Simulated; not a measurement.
## C₂H₈OSi₂: nudged elastic band (part 2 of 2)

C₂H₈OSi₂; RKS r2SCAN/STO-3G. It belongs to a series of runs on one base structure; here: band between the two ends.

Geometry of the input (Å):
```
Si 0.3243  -1.1295  1.9937
Si 0.1511  -0.7450  -0.2337
C  0.5768  0.9486  -0.9234
C  -0.9470  1.0235  -1.3075
O  -1.4450  -0.3054  -0.8367
H  1.7149  -1.2585  2.3727
H  -0.2471  -0.0485  2.7649
H  -0.3493  -2.3539  2.3670
H  0.7198  -1.8640  -0.9766
H  1.2416  0.9738  -1.7951
H  0.8815  1.7277  -0.2144
H  -1.1178  1.1424  -2.4013
H  -1.4834  1.8542  -0.7946
```

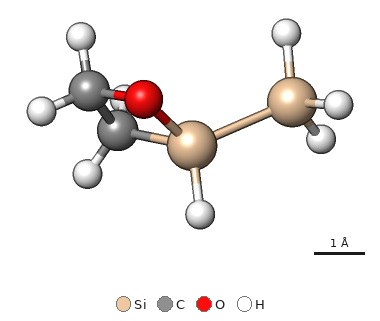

*The structure as given in the input (ball-and-stick view, seen on its broad side).*

```
Total energy: -19767.47697234 eV, -726.4413798563 hartree
Atom 0 at     0.275506    -1.138965     2.002269 Å, force    -0.000665     0.001163    -0.002602 eV/Å
Atom 1 at    -0.007626    -0.763333    -0.218985 Å, force     0.009911    -0.004481     0.004375 eV/Å
Atom 2 at     0.665212     0.808962    -0.994434 Å, force    -0.001810     0.000011    -0.003128 eV/Å
Atom 3 at    -0.844599     1.155763    -1.269909 Å, force     0.003041     0.002924     0.003353 eV/Å
Atom 4 at    -1.539680    -0.040133    -0.702993 Å, force    -0.007638     0.003359    -0.000280 eV/Å
Atom 5 at     1.283025    -0.253388     2.544130 Å, force    -0.000880    -0.000410     0.002075 eV/Å
Atom 6 at    -0.950494    -0.912381     2.735330 Å, force     0.000857    -0.000832    -0.001123 eV/Å
Atom 7 at     0.700674    -2.498696     2.252953 Å, force     0.000008     0.000140     0.000538 eV/Å
Atom 8 at     0.276944    -1.977187    -0.976248 Å, force    -0.001048     0.000371    -0.000500 eV/Å
Atom 9 at     1.255925     0.696617    -1.911489 Å, force     0.000087     0.000221    -0.000073 eV/Å
Atom 10 at     1.159067     1.531005    -0.333076 Å, force    -0.001767    -0.000982    -0.000258 eV/Å
Atom 11 at    -1.075955     1.268796    -2.353186 Å, force     0.000257    -0.001051    -0.001040 eV/Å
Atom 12 at    -1.177597     2.088239    -0.759464 Å, force    -0.000354    -0.000433    -0.001337 eV/Å
Dipole moment:     0.288983    -0.019292     0.047446 e Å
this run last wrote the band of iteration 12 to [file]; this run last wrote the band within `neb.f_tol` of iteration 9 to [file]
```

### The last band as extended XYZ (Å, eV, eV/Å)
```
13
Properties=species:S:1:pos:R:3:forces:R:3 image=0 energy=-19767.49230
Si    0.3243   -1.1295    1.9937   -0.0002  -0.0014   0.0004
Si    0.1511   -0.7450   -0.2337   -0.0027   0.0022   0.0011
C     0.5768    0.9486   -0.9234    0.0060   0.0021   0.0019
C    -0.9470    1.0235   -1.3075   -0.0011  -0.0075   0.0009
O    -1.4450   -0.3054   -0.8367   -0.0023   0.0051  -0.0036
H     1.7149   -1.2585    2.3727    0.0004  -0.0004   0.0005
H    -0.2471   -0.0485    2.7649    0.0017   0.0000  -0.0002
H    -0.3493   -2.3539    2.3670   -0.0002   0.0003   0.0004
H     0.7198   -1.8640   -0.9766    0.0007  -0.0023  -0.0007
H     1.2416    0.9738   -1.7951   -0.0002   0.0021   0.0006
H     0.8815    1.7277   -0.2144   -0.0001   0.0008  -0.0005
H    -1.1178    1.1424   -2.4013   -0.0016  -0.0014  -0.0014
H    -1.4834    1.8542   -0.7946   -0.0006   0.0003   0.0005
13
Properties=species:S:1:pos:R:3:forces:R:3 image=1 energy=-19767.48927
Si    0.3073   -1.1245    1.9921    0.0018   0.0001   0.0000
Si    0.1135   -0.7606   -0.2380    0.0010   0.0009   0.0024
C     0.6036    0.9080   -0.9459   -0.0001  -0.0028  -0.0046
C    -0.9249    1.0575   -1.2876   -0.0003   0.0035   0.0027
O    -1.4697   -0.2553   -0.8240    0.0008  -0.0024   0.0019
H     1.6856   -0.9673    2.4043    0.0012  -0.0042  -0.0008
H    -0.4906   -0.1907    2.7546    0.0028   0.0025   0.0007
H    -0.1071   -2.4647    2.3445   -0.0053   0.0011   0.0000
H     0.6205   -1.9116   -0.9764    0.0011   0.0017  -0.0020
H     1.2415    0.8933   -1.8377    0.0011   0.0026   0.0016
H     0.9700    1.6748   -0.2528   -0.0030   0.0002   0.0017
H    -1.1229    1.2032   -2.3734    0.0014  -0.0022  -0.0011
H    -1.4064    1.9031   -0.7449   -0.0025  -0.0010  -0.0024
13
Properties=species:S:1:pos:R:3:forces:R:3 image=2 energy=-19767.48340
Si    0.2939   -1.1229    1.9921    0.0020  -0.0003   0.0004
Si    0.0785   -0.7706   -0.2392   -0.0025   0.0018   0.0045
C     0.6264    0.8717   -0.9663    0.0000  -0.0050  -0.0071
C    -0.9015    1.0890   -1.2723   -0.0009   0.0053   0.0037
O    -1.4918   -0.2010   -0.8009    0.0023  -0.0034   0.0021
H     1.5975   -0.6861    2.4437    0.0028  -0.0044  -0.0005
H    -0.7005   -0.3900    2.7433    0.0037   0.0045   0.0010
H     0.1619   -2.5254    2.3201   -0.0066  -0.0003  -0.0008
H     0.5215   -1.9474   -0.9780    0.0024   0.0029  -0.0035
H     1.2403    0.8229   -1.8736    0.0021   0.0030   0.0022
H     1.0454    1.6239   -0.2872   -0.0042   0.0003   0.0023
H    -1.1194    1.2490   -2.3522    0.0029  -0.0035  -0.0014
H    -1.3318    1.9522   -0.7144   -0.0041  -0.0008  -0.0028
13
Properties=species:S:1:pos:R:3:forces:R:3 image=3 energy=-19767.47789
Si    0.2795   -1.1215    1.9929    0.0062  -0.0017   0.0015
Si    0.0435   -0.7775   -0.2390   -0.0028   0.0031   0.0064
C     0.6481    0.8355   -0.9869   -0.0003  -0.0097  -0.0150
C    -0.8751    1.1205   -1.2587    0.0013   0.0116   0.0087
O    -1.5102   -0.1448   -0.7793    0.0004  -0.0055   0.0071
H     1.4509   -0.4312    2.4880    0.0007  -0.0012   0.0004
H    -0.8642   -0.6302    2.7289    0.0008   0.0045  -0.0002
H     0.4366   -2.5271    2.2958   -0.0059  -0.0012  -0.0021
H     0.4216   -1.9779   -0.9757    0.0007   0.0036  -0.0065
H     1.2364    0.7532   -1.9086    0.0045   0.0043   0.0028
H     1.1181    1.5712   -0.3231   -0.0054  -0.0004   0.0040
H    -1.1110    1.2959   -2.3323    0.0050  -0.0058  -0.0035
H    -1.2537    1.9990   -0.6872   -0.0051  -0.0017  -0.0036
13
Properties=species:S:1:pos:R:3:forces:R:3 image=4 energy=-19767.47697
Si    0.2755   -1.1390    2.0023   -0.0007   0.0012  -0.0026
Si   -0.0076   -0.7633   -0.2190    0.0099  -0.0045   0.0044
C     0.6652    0.8090   -0.9944   -0.0018   0.0000  -0.0031
C    -0.8446    1.1558   -1.2699    0.0030   0.0029   0.0034
O    -1.5397   -0.0401   -0.7030   -0.0076   0.0034  -0.0003
H     1.2830   -0.2534    2.5441   -0.0009  -0.0004   0.0021
H    -0.9505   -0.9124    2.7353    0.0009  -0.0008  -0.0011
H     0.7007   -2.4987    2.2530    0.0000   0.0001   0.0005
H     0.2769   -1.9772   -0.9762   -0.0010   0.0004  -0.0005
H     1.2559    0.6966   -1.9115    0.0001   0.0002  -0.0001
H     1.1591    1.5310   -0.3331   -0.0018  -0.0010  -0.0003
H    -1.0760    1.2688   -2.3532    0.0003  -0.0011  -0.0010
H    -1.1776    2.0882   -0.7595   -0.0004  -0.0004  -0.0013
13
Properties=species:S:1:pos:R:3:forces:R:3 image=5 energy=-19767.47863
Si    0.2692   -1.1222    1.9976   -0.0049   0.0096   0.0001
Si   -0.0134   -0.7761   -0.2284    0.0212  -0.0093  -0.0027
C     0.6720    0.7857   -1.0148   -0.0026  -0.0082  -0.0095
C    -0.8371    1.1653   -1.2480    0.0086   0.0098   0.0015
O    -1.5383   -0.0482   -0.7286   -0.0035  -0.0027   0.0206
H     1.0212   -0.0411    2.5959   -0.0097   0.0042   0.0050
H    -1.0042   -1.2071    2.6781    0.0013  -0.0027   0.0079
H     0.9893   -2.3518    2.2481   -0.0007   0.0008  -0.0095
H     0.2618   -2.0062   -0.9619   -0.0101   0.0041  -0.0131
H     1.2285    0.6568   -1.9509    0.0027   0.0031   0.0024
H     1.2053    1.4964   -0.3721   -0.0038   0.0003   0.0032
H    -1.0916    1.3382   -2.3176    0.0018  -0.0067  -0.0048
H    -1.1423    2.0756   -0.6824   -0.0002  -0.0023  -0.0011
13
Properties=species:S:1:pos:R:3:forces:R:3 image=6 energy=-19767.48470
Si    0.2740   -1.1185    1.9995    0.0005   0.0055   0.0008
Si   -0.0275   -0.7746   -0.2230    0.0153   0.0000  -0.0015
C     0.6726    0.7737   -1.0228   -0.0029  -0.0094  -0.0112
C    -0.8330    1.1722   -1.2460    0.0068   0.0107   0.0038
O    -1.5471   -0.0245   -0.7056   -0.0022  -0.0041   0.0136
H     0.7231    0.0890    2.6564   -0.0099   0.0019   0.0053
H    -0.9549   -1.5411    2.6346    0.0005  -0.0046   0.0018
H     1.2676   -2.1443    2.2319    0.0017   0.0018  -0.0061
H     0.2202   -2.0105   -0.9567   -0.0098   0.0009  -0.0051
H     1.2209    0.6339   -1.9622    0.0025   0.0028   0.0020
H     1.2192    1.4808   -0.3871   -0.0031  -0.0021   0.0034
H    -1.0943    1.3358   -2.3156    0.0010  -0.0042  -0.0023
H    -1.1204    2.0932   -0.6885   -0.0003   0.0007  -0.0046
13
Properties=species:S:1:pos:R:3:forces:R:3 image=7 energy=-19767.49053
Si    0.2808   -1.1183    2.0035   -0.0002   0.0018   0.0005
Si   -0.0443   -0.7686   -0.2133    0.0068   0.0007   0.0001
C     0.6717    0.7642   -1.0282   -0.0010  -0.0050  -0.0060
C    -0.8298    1.1795   -1.2495    0.0028   0.0045   0.0027
O    -1.5576    0.0067   -0.6757    0.0000  -0.0009   0.0060
H     0.4082    0.1308    2.7204   -0.0056  -0.0003   0.0026
H    -0.8192   -1.8578    2.5824    0.0008  -0.0025   0.0005
H     1.4901   -1.8817    2.2240    0.0015   0.0024  -0.0028
H     0.1727   -2.0095   -0.9485   -0.0052   0.0007  -0.0024
H     1.2175    0.6132   -1.9672    0.0012   0.0011   0.0008
H     1.2264    1.4691   -0.3973   -0.0015  -0.0012   0.0017
H    -1.0944    1.3199   -2.3218    0.0008  -0.0021  -0.0013
H    -1.1017    2.1178   -0.7139   -0.0003   0.0007  -0.0024
13
Properties=species:S:1:pos:R:3:forces:R:3 image=8 energy=-19767.49232
Si    0.2861   -1.1174    2.0079    0.0080  -0.0010   0.0072
Si   -0.0670   -0.7636   -0.2033    0.0004  -0.0054   0.0007
C     0.6713    0.7490   -1.0352   -0.0002   0.0068   0.0013
C    -0.8237    1.1885   -1.2532   -0.0028  -0.0024  -0.0014
O    -1.5693    0.0444   -0.6443   -0.0001   0.0062  -0.0025
H     0.0993    0.0929    2.7763   -0.0005  -0.0006  -0.0032
H    -0.6118   -2.1245    2.5292   -0.0039   0.0005  -0.0037
H     1.6398   -1.5783    2.2300   -0.0012   0.0003  -0.0018
H     0.1122   -2.0094   -0.9407    0.0008  -0.0008   0.0018
H     1.2129    0.5840   -1.9744   -0.0010  -0.0021   0.0018
H     1.2385    1.4488   -0.4098   -0.0004   0.0000  -0.0022
H    -1.0931    1.3059   -2.3272    0.0011   0.0001   0.0030
H    -1.0748    2.1451   -0.7404   -0.0001  -0.0016  -0.0010
```

### Summary

- outcome: converged
- highest image above the start: 0.015 eV
- highest image above the end: 0.015 eV
- wall time: 4.1 min
- peak memory: 0.14 GiB

### Remarks

Whether the highest image is a saddle point, and of what order, was not checked.

Hardware: one thread of Intel Xeon Platinum 8488C (Sapphire Rapids). The host was shared with other jobs. The program was a development build.
